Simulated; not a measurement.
# Calculations on C3H5NO

Part 1: Relaxation

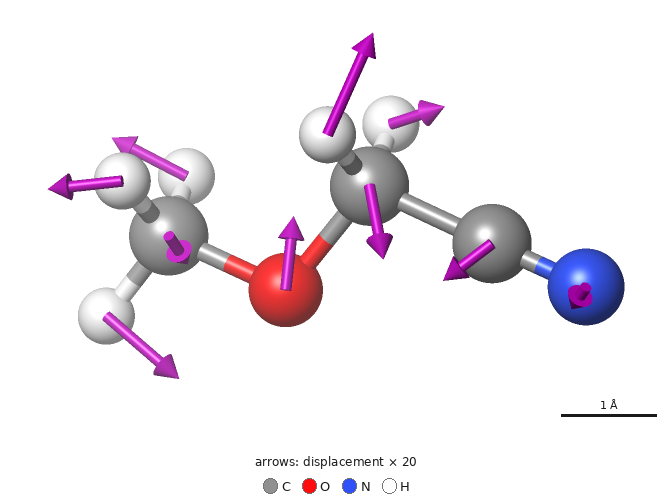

A relaxation of C3H5NO. The starting structure is drawn; purple arrows show the displacements, 20 times their true length. The two geometries are superimposed by the best rigid fit.

A ball-and-stick model, seen at a tilt.

The run was meant to prepare an end point of a later path (torsion) calculation, from a guessed geometry; whether the relaxed structure still is that end point isn't judged here.

Theory: RKS PBE/def2-SVP. (no spin polarisation; force threshold 0.015 eV/Å; at most 40 steps)

Describe the change and its energy.

The energy falls by 0.161 eV in 4 geometry steps. Largest force component: 2.9 eV/Å at the start, 0.0096 eV/Å at the end. The largest move after the best rigid fit is that of an H atom, 0.059 Å. By element the largest moves are H 0.059 Å, C 0.044 Å, O 0.039 Å, N 0.020 Å. Near-neighbour distances that change, for instance: C–O 1.454 → 1.405 Å, C–C 1.512 → 1.468 Å, C–H 1.083 → 1.121 Å, C–O 1.432 → 1.412 Å. Among the angles between lasting bonds that change: H–C–H 112.1° → 106.2°, C–O–C 107.7° → 112.2°, O–C–H 109.0° → 112.1°.

Part 2: Relaxation

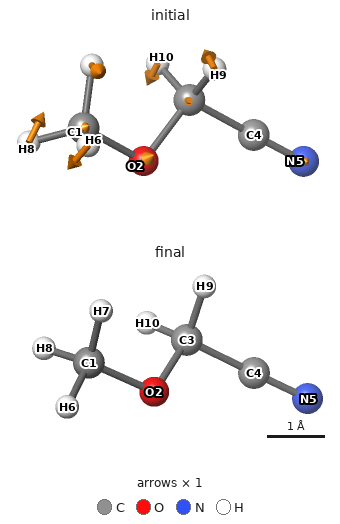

The structure of C$_{3}$H$_{5}$NO before (top) and after (bottom) a relaxation, at one scale. The orange arrows give the displacements, at their true length.

A ball-and-stick model, seen at a tilt.

The run was meant to prepare an end point of a later path (torsion) calculation, from a guessed geometry; whether the relaxed structure still is that end point isn't judged here.

The calculation used RKS PBE/def2-SVP.

Input
```yaml
crystal:
  periodic: [false, false, false]
  atoms:
    - { symbol: C, position_ang: [-0.0109, -0.1834, -1.5185] }
    - { symbol: O, position_ang: [0.709, -0.1228, -0.2821] }
    - { symbol: C, position_ang: [2.11545, -0.34562, -0.5772] }
    - { symbol: C, position_ang: [2.87731, -0.25377, 0.72558] }
    - { symbol: "N", position_ang: [3.47149, -0.17494, 1.72002] }
    - { symbol: H, position_ang: [-0.4939, 0.803, -1.7227] }
    - { symbol: H, position_ang: [0.7402, -0.3413, -2.333] }
    - { symbol: H, position_ang: [-0.7412, -0.9815, -1.5227] }
    - { symbol: H, position_ang: [2.47733, 0.46391, -1.21027] }
    - { symbol: H, position_ang: [2.29266, -1.31879, -1.01822] }
basis:
  gaussian: { orbitals: def2-SVP }
hamiltonian:
  xc: pbe
relax:
  f_tol: 0.015
  max_steps: 40
```

Command:
```bash
dft run input.yaml --threads 2 --pin off --max-ram 3072MiB --backend cpu --events-out ev --progress --plain --runs-dir out
```

### What changed between the two?

H7 moves most after the best rigid fit: 0.77 Å. By element the largest moves are H 0.77 Å, O 0.33 Å, C 0.16 Å, N 0.14 Å. Near-neighbour distances that change, for instance: O2–C3 1.454 → 1.405 Å, C3–C4 1.512 → 1.469 Å, C1–H8 1.082 → 1.117 Å, C3–H9 1.090 → 1.121 Å. Bond angles that change, for instance: H9–C3–H10 112.1° → 106.2°, O2–C1–H7 107.3° → 112.1°, C1–O2–C3 107.7° → 112.2°. Among other motions, groups turn about C1–O2 by about 60°. Over 10 geometry steps the energy falls by 30.4 kJ/mol. The largest force component goes from 2.9 to 0.005 eV/Å.

Part 3: Path

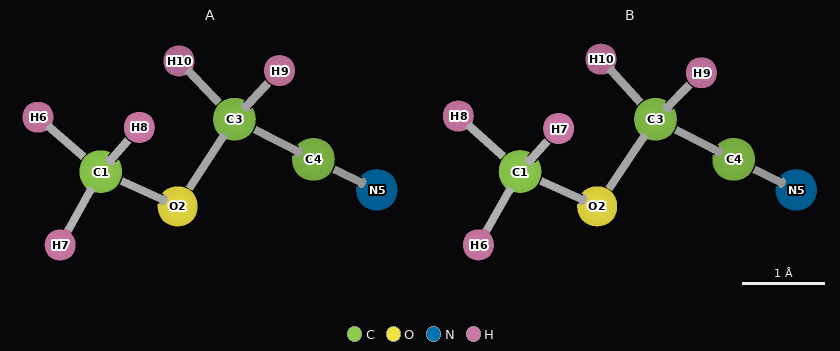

The two relaxed end points of a path for C3H5NO. A ball-and-stick model, seen from a free direction.

All numbers below come from RKS PBE/def2-SVP.

The input:
```yaml
crystal:
  periodic: [false, false, false]
  atoms:
    - { symbol: C, position_ang: [0.007616, -0.164376, -1.520528] }
    - { symbol: O, position_ang: [0.671849, -0.111527, -0.27596] }
    - { symbol: C, position_ang: [-0.215043, 0.117542, 0.789196] }
    - { symbol: C, position_ang: [0.521088, 0.16164, 2.059075] }
    - { symbol: "N", position_ang: [1.090402, 0.200015, 3.080464] }
    - { symbol: H, position_ang: [-0.520234, 0.791607, -1.756827] }
    - { symbol: H, position_ang: [0.777433, -0.344852, -2.294451] }
    - { symbol: H, position_ang: [-0.74262, -0.991266, -1.562343] }
    - { symbol: H, position_ang: [-0.995499, -0.683508, 0.868674] }
    - { symbol: H, position_ang: [-0.769792, 1.085326, 0.676102] }
basis:
  gaussian: { orbitals: def2-SVP }
hamiltonian:
  xc: pbe
neb:
  order_check: false
  images: 9
  f_tol: 0.05
  max_iterations: 60
  initial_path: idpp
  final_atoms:
    - { symbol: C, position_ang: [-0.03862818, 0.04373965, -1.52930259] }
    - { symbol: O, position_ang: [0.56491565, 0.37640317, -0.29726545] }
    - { symbol: C, position_ang: [-0.1618683, -0.11640934, 0.79922251] }
    - { symbol: C, position_ang: [0.4956286, 0.26772853, 2.0551125] }
    - { symbol: "N", position_ang: [1.00631229, 0.56598739, 3.06474063] }
    - { symbol: H, position_ang: [0.59679924, 0.46774703, -2.32968381] }
    - { symbol: H, position_ang: [-0.11171178, -1.06133476, -1.67728229] }
    - { symbol: H, position_ang: [-1.06638762, 0.47208251, -1.62277091] }
    - { symbol: H, position_ang: [-0.2490346, -1.23397544, 0.77950724] }
    - { symbol: H, position_ang: [-1.2108253, 0.27863226, 0.82112417] }
```

Command:
```bash
dft run input.yaml --threads 2 --pin off --max-ram 3072MiB --backend cpu --events-out ev --progress --plain --runs-dir out
```

Q: Predict the minimum-energy path and its barrier.

A: The barrier is about 2.70 kcal/mol in both directions, with image 5 at the top; the ends have the same energy. The motion is a rotation about the C1–O2 bond by about 120°. No bond forms or breaks between the ends. Among the angles between lasting bonds that change up to the highest image: O2–C1–H7 107.2° → 110.0°, O2–C1–H6 112.1° → 110.0°. The band converged in 4 iterations. The largest component of the band force went from 1.2 to 0.026 eV/Å. The climbing image converged on the top of the path. Its vibrational analysis gives one imaginary mode (239i cm⁻¹), as a transition state must have.

Energies of the converged images:

```tsv
image	path (Å)	E (kcal/mol)
0	0.00	0.00
1	0.31	0.14
2	0.62	0.66
3	0.93	1.50
4	1.24	2.34
5	1.55	2.70
6	1.86	2.34
7	2.17	1.49
8	2.48	0.64
9	2.80	0.13
10	3.11	0.00
```

The geometry at the top of the path:

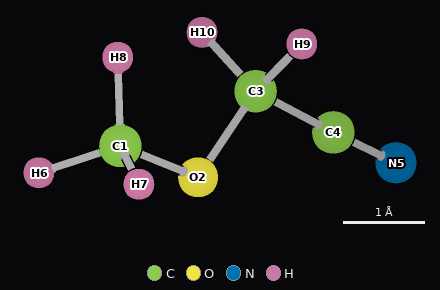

Wall times: PBE/def2-SVP relaxation (2 runs, 10 atoms), 8.7 to 17 s each; PBE/def2-SVP vibrational analysis, 47 s; PBE/def2-SVP path search (10 atoms), 61 s. They ran on 2 threads of Arm Neoverse V2. This isn't a like-for-like benchmark. The hosts were shared, so the times are rough. The program was a development build.
